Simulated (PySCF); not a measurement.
# RbCl (SMILES [Cl][Rb]) at 6 levels

We compute a comparison of 6 runs (B2PLYP/STO-3G, M06-2X/STO-3G, PBE0/STO-3G, UMP2/STO-3G, CCSDTQ/STO-3G, NEVPT2(2,2)/STO-3G) of RbCl. 

The results are computed with PySCF 2.14.0.

10 further runs of the same task are left out: 1 that didn't finish, 9 set aside as unsound or not needed.

## 1. The structure to begin with

RbCl: 2 atoms, total charge 0, spin state singlet. SMILES: `[Cl][Rb]`. The Cl1–Rb2 distance was set to 4.072 Å, away from the relaxed value.

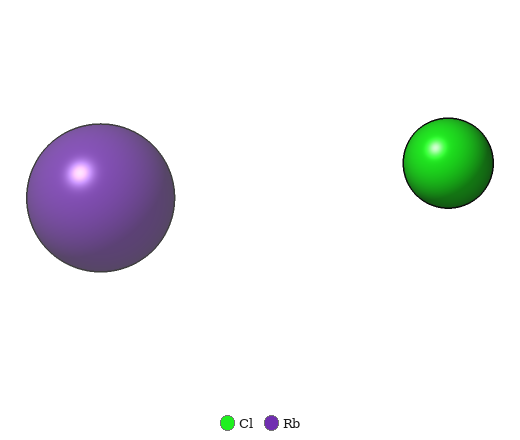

Viewed from a chosen angle; chlorine green, rubidium purple.

## 2. The energy at B2PLYP/STO-3G (run 1)

run.py

```python
from pyscf import gto, dft, mp

mol = gto.M(
    atom='''
Cl     0.000000     0.000000    -2.565076
Rb     0.000000     0.000000     5.130266
''',
    charge=0,
    unit='bohr',
    verbose=3,
    basis='sto-3g',
    max_memory=1860,
)

myscf = dft.RKS(mol, xc='0.53*HF + 0.47*B88, 0.73*LYP')
myscf.grids.level = 5
myscf.conv_tol = 1e-10
myscf.kernel()
if not myscf.converged:
    myscf = myscf.newton().run(myscf.mo_coeff, myscf.mo_occ)

pt = mp.MP2(myscf, frozen=19).run()
e_tot = myscf.e_tot + 0.27 * pt.e_corr
print('PT2 part  %.8f' % (0.27 * pt.e_corr))
print(f'total energy: {e_tot:.8f} hartree')
```

Launch:

```bash
$ OMP_NUM_THREADS=1 python run.py
```

The log of the run:

```text
converged SCF energy = -3363.77788316043
E(RMP2) = -3363.80227293286  E_corr = -0.0243897724319882
E(SCS-RMP2) = -3363.80299956202  E_corr = -0.025116401597228
PT2 part  -0.00658524
total energy: -3363.78446840 hartree
```

Wall time 1.2 s (1 thread of Arm Neoverse V2, shared host); peak memory 0.2 GiB.

## 3. The energy at M06-2X/STO-3G (run 2)

input.py

```python
from pyscf import gto, dft

system = gto.M(
    atom=[
    ('Cl', (0.000000, 0.000000, -1.357380)),
    ('Rb', (0.000000, 0.000000, 2.714820)),
],
    basis='sto-3g',
    max_memory=1860,
    verbose=3,
    spin=0,
)

mf = dft.RKS(system)
mf.xc = 'm06-2x'
mf.grids.level = 5
mf.conv_tol = 1e-10
mf.kernel()
if not mf.converged:
    mf = mf.newton().run(mf.mo_coeff, mf.mo_occ)

energy = mf.e_tot
print(f'total energy: {energy:.8f} hartree')
```

Launch:

```bash
$ OMP_NUM_THREADS=1 python input.py
```

The log of the run:

```text
converged SCF energy = -3364.34051157184
total energy: -3364.34051157 hartree
```

It took 1.8 s on 1 thread of Arm Neoverse V2, shared host; peak memory 0.22 GiB.

Runs 3 to 4 aren't shown in full; the table further down has their settings and results.

## 4. The energy at CCSDTQ/STO-3G (run 5)

calc.py

```python
from pyscf import gto, scf, cc

mol = gto.Mole()
mol.atom = '''
Cl       0.000000       0.000000      -1.357380
Rb       0.000000       0.000000       2.714820
'''
mol.charge = 0
mol.spin = 0
mol.basis = 'sto-3g'
mol.max_memory = 1860
mol.verbose = 3
mol.build()

mf = scf.RHF(mol)
mf.conv_tol = 1e-10
mf.kernel()
if not mf.converged:
    mf = mf.newton().run(mf.mo_coeff, mf.mo_occ)

mycc = cc.CCSDTQ(mf, frozen=19)
mycc.kernel()
etot = mycc.e_tot
print(f'total energy: {etot:.8f} hartree')
```

Launch:

```bash
$ OMP_NUM_THREADS=1 python calc.py
```

The log of the run:

```text
converged SCF energy = -3362.26431402847
_make_eris_incore_RCCSDTQ
RCCSDTQ converged
E(RCCSDTQ) = -3362.2836097054   E_corr = -0.01929567692688898
E_corr(same-spin) = -0.00405311693038288
E_corr(oppo-spin) = -0.0152425599965061
total energy: -3362.28360971 hartree
```

It took 6.9 s on 1 thread of Arm Neoverse V2, shared host; peak memory 0.12 GiB.

## 5. The energy at NEVPT2(2,2)/STO-3G (run 6)

input.py

```python
import numpy
from pyscf import gto, scf, mp, mcscf, mrpt

mol = gto.M(
    atom='''
Cl   0.000000   0.000000  -1.357380
Rb   0.000000   0.000000   2.714820
''',
    verbose=3,
    max_memory=1860,
    basis='sto-3g',
)

calc0 = scf.RHF(mol)
calc0.conv_tol = 1e-10
calc0.kernel()
if not calc0.converged:
    calc0 = calc0.newton().run(calc0.mo_coeff, calc0.mo_occ)

pt = mp.MP2(scf.addons.convert_to_uhf(calc0)).run()
noons, natorbs = mcscf.addons.make_natural_orbitals(pt)
print('natural occupations', numpy.round(noons[:40], 4))
cas = mcscf.CASSCF(calc0, 2, 2)
cas.fix_spin_(ss=0.0)
cas.natorb = True
cas.kernel(natorbs)
e_pt2 = mrpt.NEVPT(cas).kernel()
energy = cas.e_tot + e_pt2
print('E(%s) = %.9f' % ('NEVPT2', energy))
```

Launch:

```bash
$ OMP_NUM_THREADS=1 python input.py
```

The log of the run:

```text
converged SCF energy = -3362.26431402847
E(UMP2) = -3362.28148129853  E_corr = -0.0171672700558643
E(SCS-UMP2) = -3362.281474254  E_corr = -0.0171602255292402
natural occupations [2.     2.     2.     2.     2.     2.     2.     2.     2.     2.
 2.     2.     2.     2.     2.     2.     2.     2.     2.     2.
 2.     2.     1.9994 1.9983 1.9966 1.9966 1.9966 0.0034 0.0034 0.0034
 0.0023]
CASSCF energy = -3362.26434482774
CASCI E = -3362.26434482774  E(CI) = -2.28478712283140  S^2 = 0.0000000
Sr    (-1)',   E = -0.00000001990474
Si    (+1)',   E = -0.00000018768681
Sijrs (0)  ,   E = -0.00400558081734
Sijr  (+1) ,   E = -0.00401835714678
Srsi  (-1) ,   E = -0.00371915521266
Srs   (-2) ,   E = -0.00121297415313
Sij   (+2) ,   E = -0.00137061269954
Sir   (0)' ,   E = -0.00275607688481
Nevpt2 Energy = -0.017082964505812
E(NEVPT2) = -3362.281427792
```

It took 0.66 s on 1 thread of Arm Neoverse V2, shared host; peak memory 0.12 GiB.

## 6. The series

| run | level | frozen core orbitals | integration grid | energy (Eh) | dipole moment (D) of the reference | HOMO energy (eV) | LUMO energy (eV) | wall time |
| --- | --- | --- | --- | --- | --- | --- | --- | --- |
| 1 | B2PLYP/STO-3G | 19 | 5 | -3363.784468 | 17.18 | -0.65 | 2.75 | 1.2 s |
| 2 | M06-2X/STO-3G | – | 5 | -3364.340512 | 16.85 | -0.84 | 2.43 | 1.8 s |
| 3 | PBE0/STO-3G | – | 5 | -3363.905673 | 15.79 | 0.04 | 1.85 | 1.2 s |
| 4 | UMP2/STO-3G | 19 | – | -3362.280629 | 18.89 | -2.21 | 4.96 | 0.64 s |
| 5 | CCSDTQ/STO-3G | 19 | – | -3362.283610 | 18.89 | -2.21 | 4.96 | 6.9 s |
| 6 | NEVPT2(2,2)/STO-3G | – | – | -3362.281428 | 18.89 | -2.21 | 4.96 | 0.66 s |

## 7. Outcome

| quantity | value |
| --- | --- |
| run 6: total energy | -3362.28143 Eh |
| run 6: dipole moment (Hartree–Fock density) | 18.89 D |
| run 6: HOMO energy (Hartree–Fock orbitals) | -2.21 eV |
| run 6: LUMO energy (Hartree–Fock orbitals) | 4.96 eV |
| run 6: HOMO–LUMO gap (Hartree–Fock orbitals) | 7.17 eV |

In words: Over runs 1, 2, 3 the dipole moment (its size) runs from 15.79 D (PBE0/STO-3G) to 17.18 D (B2PLYP/STO-3G). A double hybrid's value is that of its SCF part. Over runs 1, 2, 3 the HOMO–LUMO gap runs from 1.81 eV (PBE0/STO-3G) to 3.40 eV (B2PLYP/STO-3G). Totals of different functionals can't be ranked against each other. In runs 1, 2, 3, 4, 5, 6 the basis is minimal, so the values are rough. In runs 1, 2, 3, 4, 5, 6 relativity is left out where basis or elements ask for it. All runs together took 12 s, the longest 6.9 s.
